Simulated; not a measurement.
H₄OSi···CH₄

Input file:

```
crystal:
  periodic: [false, false, false]
  atoms:
    - {symbol: Si, position_ang: [-0.814098, 1.062440, -0.645192]}
    - {symbol: C, position_ang: [1.335204, -1.552520, 0.917757]}
    - {symbol: H, position_ang: [-0.954790, 1.151731, 0.834179]}
    - {symbol: H, position_ang: [0.604971, 1.231829, -1.030092]}
    - {symbol: O, position_ang: [-1.633390, 2.274179, -1.405627]}
    - {symbol: H, position_ang: [0.293609, -1.856040, 0.813008]}
    - {symbol: H, position_ang: [-1.300660, -0.278156, -1.072308]}
    - {symbol: H, position_ang: [1.388546, -0.606869, 1.456928]}
    - {symbol: H, position_ang: [1.782042, -1.435559, -0.069177]}
    - {symbol: H, position_ang: [1.878861, -2.315962, 1.473531]}
    - {symbol: H, position_ang: [-2.580297, 2.324927, -1.272708]}
basis:
  gaussian: {orbitals: def2-TZVPP}
hamiltonian: {xc: pbe0, dispersion: d4}
output: {orbitals: {seedname: orbitals}}
```

Launched as:

```sh
dft run in.yaml --threads 4 --pin off --events-out ev --progress --plain --max-ram 9574MiB
```

The product side of a reaction path; geometry: PBE0-D4/def2-TZVP.

All numbers below come from RKS PBE0-D4/def2-TZVPP.

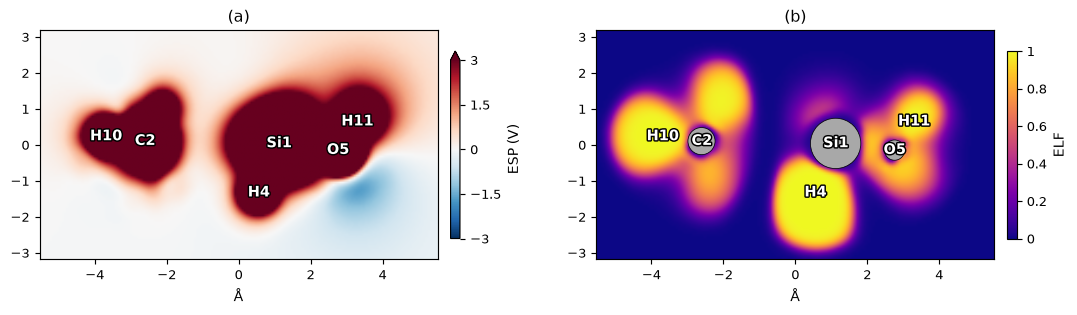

Figure 1. (a) electrostatic potential; (b) ELF on the plane of atoms H4, Si1 and O5. Grey discs cover the atomic cores in the ELF map.

> Interpret the plot.

- The section cuts through Si, C, H and O sites.
- C2···Si1 (3.73 Å): the ELF dips to about 0 between them; a non-bonded, intermolecular contact.
- Si–O (1.65 Å): the ELF peaks at about 0.85 between the atoms: a polar covalent bond.
- O–H (0.96 Å): the ELF climbs to about 1 towards the hydrogen, as it does in any bond to H; a covalent bond by its length.
- C–H (1.09 Å): the ELF climbs to about 1 towards the hydrogen: a covalent bond by its length.
- Si–H (1.48 Å): the ELF climbs to about 1 towards the hydrogen.
- The ELF also peaks beside O5, away from the bonds: lone-pair regions.
- Outside the dense part of the complex the potential is most negative (−1.7 V) near O5.

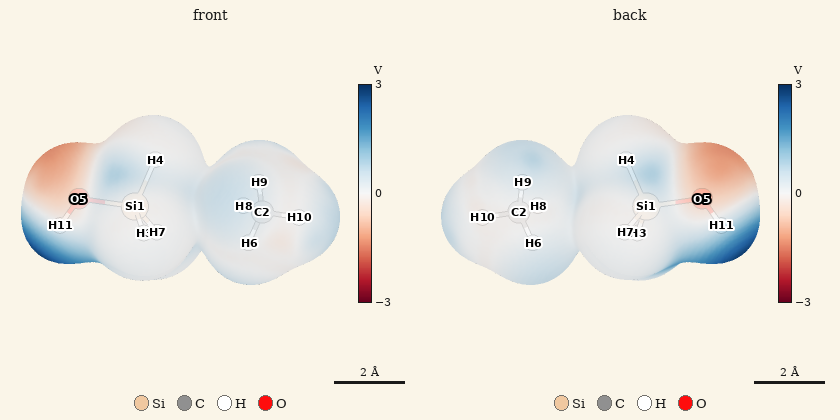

Figure 2. The electrostatic potential painted on the density surface at 0.002 e/bohr³, seen from the front and from behind; red is negative and blue positive.

> Which sites attract a positive test charge, and which a negative one?

A positive charge is drawn to the negative regions and a negative charge to the positive ones. The most negative region (about −1.3 V, or −30 kcal/mol for a unit charge) lies over O5, the most positive (about +2.7 V, or +62 kcal/mol for a unit charge) over H11. O5 is a likely acceptor of a hydrogen bond.

The PBE0-D4/def2-TZVPP run behind this (11 atoms in its input) took 4.5 s (wall time) on 4 threads of Intel Xeon at 2.5 GHz. The host was shared, and the program was a development build.
